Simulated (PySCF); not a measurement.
# One shape, several levels: SiHBr (SMILES [SiH]Br)

Wanted: a comparison of 6 runs (HF/3-21G, HF/def2-SVP, CAM-B3LYP/6-31G, B3LYP/6-31G*, PBE/6-311G**, PBE0/def2-TZVP) of SiHBr. The job is set up through a Python script.

The results are computed with PySCF 2.14.0.

### Step 1. The system as given

The species is SiHBr (3 atoms), meant as a singlet with charge 0. As SMILES, `[SiH]Br`. The coordinates come from a PBE0-D4/def2-TZVP relaxation.

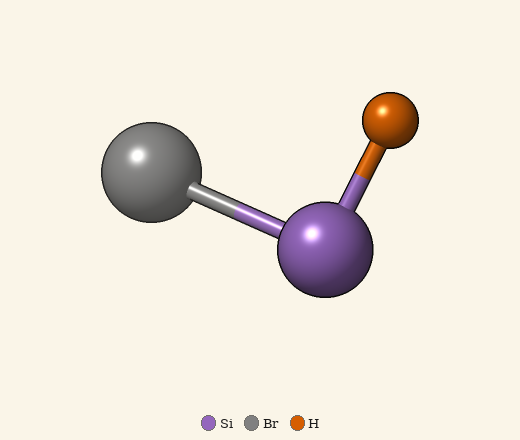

Viewed from a chosen angle; silicon purple, bromine grey, hydrogen orange.

### Step 2. Energy and gradient at HF/3-21G (run 1)

File input.py:

```python
from pyscf import gto

system = gto.M(
    atom='''
Si    -0.624700     0.521900    -0.296100
Br     1.340900     0.401500     0.781400
H     -0.727100    -0.988300    -0.498600
''',
    spin=0,
    basis='3-21g',
    max_memory=1860,
    verbose=3,
    charge=0,
)

mf = system.RHF()
mf.conv_tol = 1e-10
mf.kernel()
if not mf.converged:
    mf = mf.newton().run(mf.mo_coeff, mf.mo_occ)

etot = mf.e_tot
print('E = %.10f Eh' % etot)
grad = mf.nuc_grad_method().kernel()
mf.analyze()
```

Run with:

```
$ OMP_NUM_THREADS=1 python input.py
```

Standard output:

```text
converged SCF energy = -2848.00963140051
E = -2848.0096314005 Eh
--------------- RHF gradients ---------------
         x                y                z
0 Si     0.0305957856     0.0015157961     0.0170991424
1 Br    -0.0339630932    -0.0005568208    -0.0188723782
2 H     0.0033673076    -0.0009589752     0.0017732358
----------------------------------------------
**** MO energy ****
MO #1   energy= -486.766536275025  occ= 2
MO #2   energy= -68.3582185315857  occ= 2
MO #3   energy= -64.7756483879494  occ= 2
MO #4   energy= -57.9633588283957  occ= 2
MO #5   energy= -57.9623685929198  occ= 2
MO #6   energy= -57.9620014239276  occ= 2
MO #7   energy= -9.77229263639112  occ= 2
MO #8   energy= -7.35200294524174  occ= 2
MO #9   energy= -7.34585984896315  occ= 2
MO #10  energy= -7.34348725388294  occ= 2
MO #11  energy= -6.16570649993382  occ= 2
MO #12  energy= -4.25701130177689  occ= 2
MO #13  energy= -4.25594268990307  occ= 2
MO #14  energy= -4.25436575828797  occ= 2
MO #15  energy= -3.08016127439395  occ= 2
MO #16  energy= -3.07854424905007  occ= 2
MO #17  energy= -3.07577357612306  occ= 2
MO #18  energy= -3.06996012564115  occ= 2
MO #19  energy= -3.06970729171922  occ= 2
MO #20  energy= -1.0163760718154   occ= 2
MO #21  energy= -0.677457478418298 occ= 2
MO #22  energy= -0.48281768169091  occ= 2
MO #23  energy= -0.426694081767397 occ= 2
MO #24  energy= -0.425708398581986 occ= 2
MO #25  energy= -0.345335601556964 occ= 2
MO #26  energy= -0.00674389289040245 occ= 0
MO #27  energy= 0.10903384298528   occ= 0
MO #28  energy= 0.20733728075353   occ= 0
MO #29  energy= 0.400795369054656  occ= 0
MO #30  energy= 0.471334918015683  occ= 0
MO #31  energy= 0.485130531084139  occ= 0
MO #32  energy= 0.489390960615906  occ= 0
MO #33  energy= 0.84467430821283   occ= 0
MO #34  energy= 0.860563101173821  occ= 0
MO #35  energy= 0.863963970046526  occ= 0
MO #36  energy= 1.02698514678755   occ= 0
MO #37  energy= 1.30181157917501   occ= 0
 ** Mulliken atomic charges  **
charge of    0Si =      0.34957
charge of    1Br =     -0.22999
charge of    2H =     -0.11958
Dipole moment(X, Y, Z, Debye): -1.68572, -0.43900, -0.97642
```

It took 2.2 s on 1 thread of Intel Xeon at 2.70GHz, shared host; peak memory 0.12 GiB.

### Step 3. Energy and forces at HF/def2-SVP (run 2)

File input.py:

```python
from pyscf import gto

mol = gto.Mole()
mol.atom = '''
Si    -1.180512     0.986248    -0.559548
Br     2.533934     0.758725     1.476632
H     -1.374020    -1.867616    -0.942217
'''
mol.spin = 0
mol.unit = 'bohr'
mol.verbose = 3
mol.basis = 'def2-svp'
mol.max_memory = 1860
mol.build()

mf = mol.RHF()
mf.conv_tol = 1e-10
mf.kernel()
if not mf.converged:
    mf = mf.newton().run(mf.mo_coeff, mf.mo_occ)

energy = mf.e_tot
print('Final energy', energy)
grad = mf.nuc_grad_method().kernel()
dip = mf.dip_moment()
pop, q = mf.mulliken_pop()
```

Run with:

```
$ OMP_NUM_THREADS=1 python input.py
```

Standard output:

```text
converged SCF energy = -2861.51377886373
Final energy -2861.51377886373
--------------- RHF gradients ---------------
         x                y                z
0 Si     0.0034483348     0.0067757365     0.0025646678
1 Br    -0.0050318950    -0.0011990186    -0.0029038525
2 H     0.0015835602    -0.0055767180     0.0003391847
----------------------------------------------
Dipole moment(X, Y, Z, Debye): -1.22822, -0.30597, -0.71008
 ** Mulliken pop  **
pop of  0 Si 1s           1.99959
pop of  0 Si 2s           1.99348
pop of  0 Si 3s           1.26147
pop of  0 Si 4s           0.48689
pop of  0 Si 2px          1.97770
pop of  0 Si 2py          1.98256
pop of  0 Si 2pz          1.97500
pop of  0 Si 3px          0.26253
pop of  0 Si 3py          0.48832
pop of  0 Si 3pz          0.12043
pop of  0 Si 4px          0.20137
pop of  0 Si 4py          0.49856
pop of  0 Si 4pz          0.10871
pop of  0 Si 3dxy         0.01316
pop of  0 Si 3dyz         0.00684
pop of  0 Si 3dz^2        0.02197
pop of  0 Si 3dxz         0.02908
pop of  0 Si 3dx2-y2      0.06458
pop of  1 Br 1s           1.99994
pop of  1 Br 2s           1.99980
pop of  1 Br 3s           1.99600
pop of  1 Br 4s           1.34078
pop of  1 Br 5s           0.62667
pop of  1 Br 2px          1.99896
pop of  1 Br 2py          1.99910
pop of  1 Br 2pz          1.99902
pop of  1 Br 3px          1.99501
pop of  1 Br 3py          1.99633
pop of  1 Br 3pz          1.99548
pop of  1 Br 4px          0.71613
pop of  1 Br 4py          0.83942
pop of  1 Br 4pz          0.75260
pop of  1 Br 5px          0.90335
pop of  1 Br 5py          1.13074
pop of  1 Br 5pz          1.03870
pop of  1 Br 3dxy         1.64560
pop of  1 Br 3dyz         1.64604
pop of  1 Br 3dz^2        1.64549
pop of  1 Br 3dxz         1.64513
pop of  1 Br 3dx2-y2      1.64566
pop of  1 Br 4dxy         0.34599
pop of  1 Br 4dyz         0.34550
pop of  1 Br 4dz^2        0.34603
pop of  1 Br 4dxz         0.34678
pop of  1 Br 4dx2-y2      0.34616
pop of  1 Br 5dxy         0.01325
pop of  1 Br 5dyz         0.01004
pop of  1 Br 5dz^2        0.01181
pop of  1 Br 5dxz         0.01890
pop of  1 Br 5dx2-y2      0.01786
pop of  2 H 1s            0.73743
pop of  2 H 2s            0.40150
pop of  2 H 2px           0.00058
pop of  2 H 2py           0.00963
pop of  2 H 2pz           0.00034
 ** Mulliken atomic charges  **
charge of    0Si =      0.50775
charge of    1Br =     -0.35827
charge of    2H =     -0.14948
```

It took 6 s on 1 thread of Intel Xeon at 2.70GHz, shared host; peak memory 0.12 GiB.

Runs 3 to 5 aren't shown in full; the table further down has their settings and results.

### Step 4. Energy and gradient at PBE0/def2-TZVP (run 6)

File calc.py:

```python
# [SiH]Br
from pyscf import gto, dft

mol = gto.M(
    atom=[
    ('Si', (-0.624700, 0.521900, -0.296100)),
    ('Br', (1.340900, 0.401500, 0.781400)),
    ('H', (-0.727100, -0.988300, -0.498600)),
],
    basis='def2-tzvp',
    verbose=4,
    max_memory=1860,
    charge=0,
)

myscf = dft.RKS(mol, xc='pbe0')
myscf.grids.level = 5
myscf.conv_tol = 1e-10
myscf.kernel()
if not myscf.converged:
    myscf = myscf.newton().run(myscf.mo_coeff, myscf.mo_occ)

etot = myscf.e_tot
print('E(%s) = %.9f' % ('PBE0', etot))
grad = myscf.nuc_grad_method().kernel()
dip = myscf.dip_moment()
pop, q = myscf.mulliken_pop()
```

Run with:

```
$ OMP_NUM_THREADS=1 python calc.py
```

Standard output:

```text
PySCF version 2.14.0

[INPUT] num. atoms = 3
[INPUT] num. electrons = 50
[INPUT] charge = 0
[INPUT] spin (= nelec alpha-beta = 2S) = 0
[INPUT] symmetry False subgroup None
[INPUT] Mole.unit = angstrom
[INPUT] Symbol           X                Y                Z      unit          X                Y                Z       unit  Magmom
[INPUT]  1 Si    -0.624700000000   0.521900000000  -0.296100000000 AA   -1.180511910016   0.986248064411  -0.559547905484 Bohr   0.0
[INPUT]  2 Br     1.340900000000   0.401500000000   0.781400000000 AA    2.533933760429   0.758725039013   1.476631993735 Bohr   0.0
[INPUT]  3 H     -0.727100000000  -0.988300000000  -0.498600000000 AA   -1.374019865171  -1.867616328908  -0.942217445708 Bohr   0.0

[... 59 lines left out ...]
converged SCF energy = -2863.82157576813
[... 11 lines left out ...]
Dipole moment(X, Y, Z, Debye): -0.86537, -0.20527, -0.49931
[... 95 lines left out ...]
charge of    2H =     -0.01179
```

It took 38 s on 1 thread of Intel Xeon at 2.70GHz, shared host; peak memory 0.88 GiB.

### Step 5. All runs side by side

```tsv
run	level	integration grid	energy (Eh)	dipole moment (D)	HOMO energy (eV)	LUMO energy (eV)	wall time
1	HF/3-21G	–	-2848.009631	2.00	-9.40	-0.18	2.2 s
2	HF/def2-SVP	–	-2861.513779	1.45	-9.39	0.17	6 s
3	CAM-B3LYP/6-31G	5	-2863.929105	1.84	-8.28	-2.28	30 s
4	B3LYP/6-31G* (spherical functions)	5	-2863.955344	1.26	-6.77	-3.27	14 s
5	PBE/6-311G**	5	-2863.668843	1.00	-5.89	-3.94	19 s
6	PBE0/def2-TZVP	5	-2863.821576	1.02	-6.97	-3.08	38 s
```

### Step 6. What came out

| quantity | value |
| --- | --- |
| run 6: total energy | -2863.82158 Eh |
| run 6: dipole moment | 1.02 D |
| run 6: HOMO energy | -6.97 eV |
| run 6: LUMO energy | -3.08 eV |
| run 6: HOMO–LUMO gap | 3.89 eV |
| run 6: largest force on an atom | 0.003 eV/Å |

What this shows: The dipole moment (its size) runs from 1.00 D (PBE/6-311G**) to 2.00 D (HF/3-21G). The two ends differ in method and basis. The HOMO–LUMO gap runs from 1.95 eV (PBE/6-311G**) to 9.55 eV (HF/def2-SVP). Totals of different functionals can't be ranked against each other. All runs together took 1.8 min, the longest 38 s.
